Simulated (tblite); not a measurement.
## Run report: C5H11ClSSi, geometry relaxation (part 1 of 2)

System: C5H11ClSSi.
Method: GFN2-xTB geometry optimisation, gas phase (tblite 0.8.0).

It belongs to a series of runs on one base structure; here: H on Si replaced by cBu.

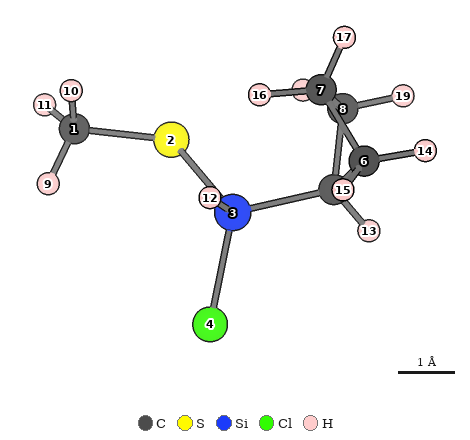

Figure 1. The input geometry (ball-and-stick view, seen at a tilt; atoms are numbered from 1 in the order of the input). Bond lengths as drawn: Cl–Si 2.09 Å, C–C 1.53 Å, C–H 1.09 to 1.12 Å, C–S 1.82 Å, C–Si 1.87 Å, H–Si 1.48 Å and S–Si 2.12 Å.

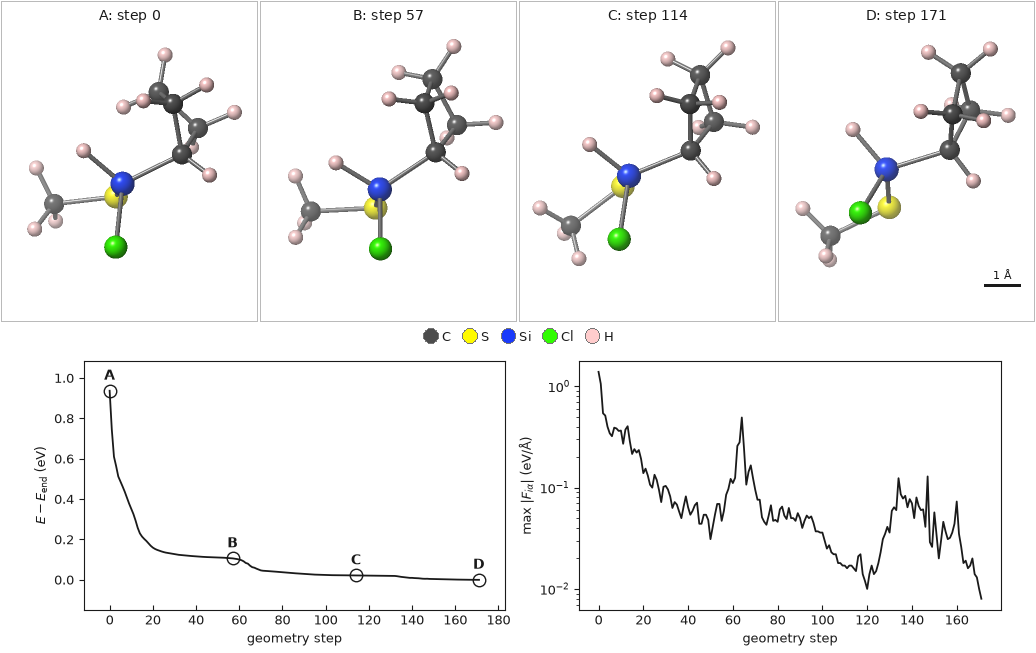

Figure 2. Frames of the relaxation (ball-and-stick view, seen at a tilt) above the curves, on which the letters mark them (steps are counted from 0).

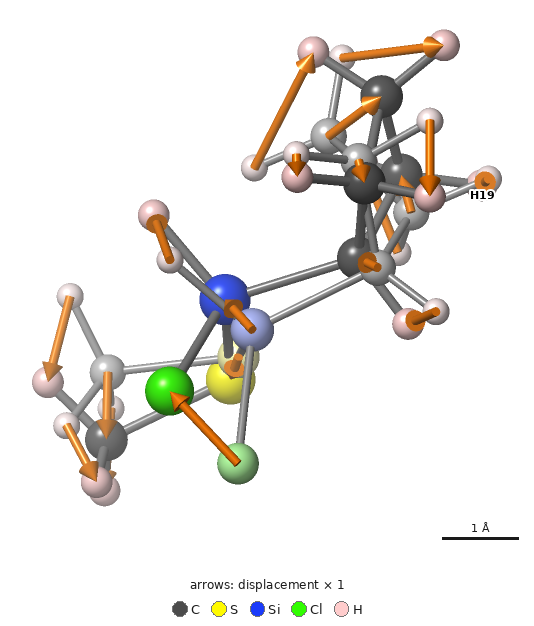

Figure 3. Start (faint) and end (solid) with the displacements as orange arrows, at true length (ball-and-stick view, seen at a tilt). The two geometries are laid on each other by the best rigid fit. Over 171 geometry steps the energy falls by 0.937 eV. The largest force component goes from 1.4 to 0.008 eV/Å. The largest move after the best rigid fit is that of H16, 1.87 Å. Largest moves by element: H 1.87 Å, Cl 1.33 Å, C 1.07 Å, Si 0.80 Å, S 0.49 Å. Among the contacts that change: Si3–Cl4 2.085 → 2.028 Å, C1–H10 1.118 → 1.085 Å, S2–Si3 2.120 → 2.150 Å, Si3–C5 1.866 → 1.888 Å. Among the angles that change: C1–S2–Si3 113.1° → 100.3°, H18–C8–H19 116.7° → 108.6°, H14–C6–H15 115.7° → 108.5°. (Atoms are counted from 1 in the order of the input.)

The input that produced these results follows, with the program's output.

### The input
```
{"job": {"kind": "relax", "xc": "GFN2-xTB", "basis": "xTB"}, "charge": 0, "multiplicity": 1}
C      3.331100     0.305000     0.448900
S      1.752000    -0.409600     0.992600
Si     0.435500    -0.836800    -0.613100
Cl     0.963200    -2.608800    -1.577500
C     -1.290700    -0.912900     0.091000
C     -2.117200     0.213000    -0.543200
C     -1.316200     1.113500     0.401100
C     -1.377600    -0.074500     1.363000
H      3.764200    -0.276700    -0.384800
H      3.182700     1.380500     0.180300
H      4.029800     0.197700     1.300600
H      0.526700     0.271400    -1.588700
H     -1.777800    -1.889900     0.126000
H     -3.185200     0.184600    -0.239400
H     -1.929500     0.399500    -1.607200
H     -0.258800     1.261700     0.101000
H     -1.824200     2.020800     0.745000
H     -0.526900    -0.159900     2.036500
H     -2.390900    -0.169400     1.821100
```

The first line tells a small driver script what to run in tblite; the rest is the geometry in Å.

Launched with:
```bash
OMP_NUM_THREADS=1 python <driver script> task.json out
```

### The program's output
```
step      E/eV     max force
  0    -703.52600    1.789
  1    -703.71798    1.189
  2    -703.85263    0.711
  3    -703.89927    0.556
  4    -703.95091    0.441
  5    -703.97506    0.397
  6    -704.00044    0.428
  7    -704.02655    0.462
  8    -704.05602    0.480
  9    -704.08491    0.421
 10    -704.11073    0.450
 11    -704.13679    0.361
 12    -704.16911    0.489
 13    -704.20546    0.516
 14    -704.23282    0.386
 15    -704.24866    0.263
 16    -704.26024    0.274
 17    -704.27041    0.283
 18    -704.28250    0.296
 19    -704.29415    0.206
 20    -704.30333    0.174
 21    -704.30991    0.220
 22    -704.31469    0.203
 23    -704.31865    0.128
 24    -704.32228    0.118
 25    -704.32551    0.158
 26    -704.32814    0.166
 27    -704.32999    0.125
 28    -704.33161    0.087
 29    -704.33373    0.131
 30    -704.33565    0.145
 31    -704.33773    0.114
 32    -704.33913    0.085
 33    -704.34021    0.080
 34    -704.34122    0.115
 35    -704.34232    0.098
 36    -704.34332    0.066
 37    -704.34423    0.065
 38    -704.34515    0.092
 39    -704.34604    0.102
 40    -704.34680    0.069
 41    -704.34750    0.054
 42    -704.34825    0.063
 43    -704.34906    0.090
 44    -704.34978    0.080
 45    -704.35026    0.049
 46    -704.35065    0.047
 47    -704.35107    0.069
 48    -704.35150    0.074
 49    -704.35182    0.053
 50    -704.35206    0.038
 51    -704.35235    0.056
 52    -704.35285    0.077
 53    -704.35358    0.083
 54    -704.35439    0.070
 55    -704.35511    0.053
 56    -704.35583    0.071
 57    -704.35682    0.105
 58    -704.35824    0.129
 59    -704.36011    0.124
 60    -704.36239    0.133
 61    -704.36567    0.156
 62    -704.37102    0.296
 63    -704.37934    0.354
 64    -704.38288    0.531
 65    -704.39301    0.248
 66    -704.40027    0.134
 67    -704.40289    0.178
 68    -704.40785    0.195
 69    -704.41211    0.134
 70    -704.41631    0.117
 71    -704.41799    0.100
 72    -704.41851    0.096
 73    -704.41944    0.059
 74    -704.42012    0.052
 75    -704.42117    0.058
 76    -704.42183    0.064
 77    -704.42271    0.076
 78    -704.42349    0.062
 79    -704.42440    0.061
 80    -704.42518    0.057
 81    -704.42615    0.071
 82    -704.42715    0.073
 83    -704.42817    0.078
 84    -704.42907    0.074
 85    -704.42995    0.069
 86    -704.43068    0.069
 87    -704.43144    0.051
 88    -704.43218    0.063
 89    -704.43313    0.062
 90    -704.43386    0.060
 91    -704.43447    0.044
 92    -704.43513    0.049
 93    -704.43591    0.063
 94    -704.43646    0.062
 95    -704.43713    0.061
 96    -704.43754    0.057
 97    -704.43798    0.043
 98    -704.43840    0.041
 99    -704.43886    0.043
100    -704.43915    0.045
101    -704.43942    0.043
102    -704.43971    0.034
103    -704.43996    0.029
104    -704.44014    0.035
105    -704.44027    0.034
106    -704.44038    0.032
107    -704.44050    0.025
108    -704.44061    0.026
109    -704.44070    0.022
110    -704.44078    0.022
111    -704.44088    0.022
112    -704.44099    0.027
113    -704.44110    0.019
114    -704.44119    0.020
115    -704.44127    0.017
116    -704.44138    0.031
117    -704.44148    0.030
118    -704.44156    0.016
119    -704.44159    0.014
120    -704.44162    0.012
121    -704.44166    0.020
122    -704.44172    0.021
123    -704.44177    0.017
124    -704.44183    0.020
125    -704.44190    0.022
126    -704.44202    0.035
127    -704.44219    0.040
128    -704.44240    0.038
129    -704.44261    0.042
130    -704.44285    0.040
131    -704.44326    0.063
132    -704.44373    0.092
133    -704.44494    0.086
134    -704.44692    0.149
135    -704.44841    0.086
136    -704.44976    0.094
137    -704.45133    0.103
138    -704.45239    0.073
139    -704.45334    0.103
140    -704.45327    0.097
141    -704.45423    0.061
142    -704.45455    0.100
143    -704.45530    0.083
144    -704.45667    0.085
145    -704.45751    0.089
146    -704.45791    0.050
147    -704.45763    0.153
148    -704.45849    0.040
149    -704.45867    0.033
150    -704.45911    0.071
151    -704.45928    0.038
152    -704.45951    0.026
153    -704.45980    0.033
154    -704.46013    0.051
155    -704.46034    0.044
156    -704.46057    0.040
157    -704.46081    0.041
158    -704.46106    0.039
159    -704.46132    0.055
160    -704.46136    0.079
161    -704.46183    0.036
162    -704.46205    0.028
163    -704.46237    0.020
164    -704.46246    0.022
165    -704.46264    0.022
166    -704.46276    0.021
167    -704.46285    0.031
168    -704.46291    0.018
169    -704.46295    0.013
170    -704.46300    0.010
171    -704.46303    0.010
```

### Trajectory as extended XYZ (Å, eV, eV/Å), 12 of the 172 frames kept, from step=0 to step=171
```
19
Properties=species:S:1:pos:R:3:forces:R:3 step=0 energy=-703.52600
C     3.3311    0.3050    0.4489    0.6290   0.2460  -0.4340
S     1.7520   -0.4096    0.9926    0.3950  -0.0240   0.8600
Si    0.4355   -0.8368   -0.6131    0.7680  -0.8230  -1.3910
Cl    0.9632   -2.6088   -1.5775   -0.1970   0.6220   0.3090
C    -1.2907   -0.9129    0.0910   -1.3270  -0.7600   0.2280
C    -2.1172    0.2130   -0.5432    0.7980   0.4560  -0.7110
C    -1.3162    1.1135    0.4011   -1.0930   0.6740   0.9180
C    -1.3776   -0.0745    1.3630    0.3830   0.0480   0.2450
H     3.7642   -0.2767   -0.3848   -0.4050   0.4110   0.2740
H     3.1827    1.3805    0.1803    0.2150  -1.0020   0.2000
H     4.0298    0.1977    1.3006   -0.5530   0.2460  -0.3930
H     0.5267    0.2714   -1.5887    0.2190  -0.4360  -0.0640
H    -1.7778   -1.8899    0.1260    0.1960  -0.1330  -0.0710
H    -3.1852    0.1846   -0.2394    0.7450   0.0040  -0.5670
H    -1.9295    0.3995   -1.6072   -0.6380  -0.1070   0.0960
H    -0.2588    1.2617    0.1010   -1.1210   0.4910   0.2180
H    -1.8242    2.0208    0.7450    0.3940   0.1090  -0.1800
H    -0.5269   -0.1599    2.0365   -0.4540  -0.0910   0.4400
H    -2.3909   -0.1694    1.8211    1.0460   0.0690   0.0220
19
Properties=species:S:1:pos:R:3:forces:R:3 step=16 energy=-704.26024
C     3.3048    0.2190    0.3848   -0.0050  -0.0850  -0.0220
S     1.8381   -0.5854    1.1109    0.1270   0.0240   0.0030
Si    0.5649   -0.9501   -0.5937   -0.0150  -0.1190  -0.1310
Cl    0.9866   -2.7191   -1.5194   -0.0950   0.0100   0.1900
C    -1.2185   -0.8242    0.0705    0.0240   0.0470   0.0250
C    -2.0355    0.3044   -0.5860   -0.0190   0.0400  -0.0560
C    -1.5890    1.2379    0.5450    0.1070  -0.0720  -0.0950
C    -1.3251   -0.0200    1.3815   -0.0480   0.0760   0.0490
H     3.6540   -0.3640   -0.4591    0.0150   0.0300  -0.0680
H     3.0520    1.2347    0.0901    0.0360  -0.0980   0.0000
H     4.0644    0.2263    1.1608   -0.0520   0.0460  -0.0140
H     0.9099   -0.0148   -1.6580   -0.0290   0.2210   0.1210
H    -1.7105   -1.7987    0.0744    0.0400  -0.0090   0.0200
H    -3.1000    0.0947   -0.5173   -0.0630   0.0000  -0.1180
H    -1.7743    0.5791   -1.6039   -0.0580   0.0720  -0.0610
H    -0.6560    1.7239    0.2649    0.0150   0.1120   0.1140
H    -2.2917    1.9836    0.9293    0.0880  -0.2400  -0.0980
H    -0.4623   -0.0346    2.0424   -0.0730   0.0880   0.0350
H    -2.2217   -0.2833    1.9360    0.0060  -0.1430   0.1050
19
Properties=species:S:1:pos:R:3:forces:R:3 step=31 energy=-704.33773
C     3.3281    0.1597    0.3222    0.0470   0.0240  -0.0100
S     1.9383   -0.6861    1.1351   -0.0610  -0.0050  -0.0960
Si    0.6062   -0.9606   -0.5502    0.0520   0.0550   0.0450
Cl    0.8843   -2.7904   -1.3660    0.0070   0.0020  -0.0470
C    -1.1804   -0.7774    0.0604   -0.0270  -0.0300   0.0580
C    -1.9913    0.3407   -0.6266    0.0210  -0.0330  -0.0070
C    -1.7072    1.2446    0.5762   -0.0070   0.0190  -0.0310
C    -1.3289   -0.0015    1.3853   -0.0370   0.0590  -0.0070
H     3.6774   -0.4175   -0.5280    0.0120  -0.0170   0.0460
H     3.0167    1.1515    0.0092    0.0020  -0.0080  -0.0070
H     4.1051    0.2380    1.0739    0.0640   0.0010  -0.0270
H     0.9879    0.0540   -1.5305   -0.0030  -0.0320   0.0250
H    -1.6713   -1.7519    0.0504   -0.0280  -0.0200   0.0190
H    -3.0465    0.0829   -0.6929   -0.0070  -0.0090  -0.0500
H    -1.6471    0.6827   -1.6013   -0.0080   0.0090   0.0210
H    -0.8495    1.8892    0.4000    0.0480   0.0240   0.0200
H    -2.5332    1.8504    0.9420   -0.0230  -0.0370   0.0310
H    -0.4405    0.0742    2.0092   -0.0660  -0.0080   0.0140
H    -2.1579   -0.3733    1.9848    0.0140   0.0080   0.0030
```

Run time: the GFN2-xTB geometry optimisation behind this (19 atoms in its input) took 3.1 s (wall time) on one thread of Arm Neoverse N1, with a peak memory of 0.18 GiB. The host was shared with other jobs.
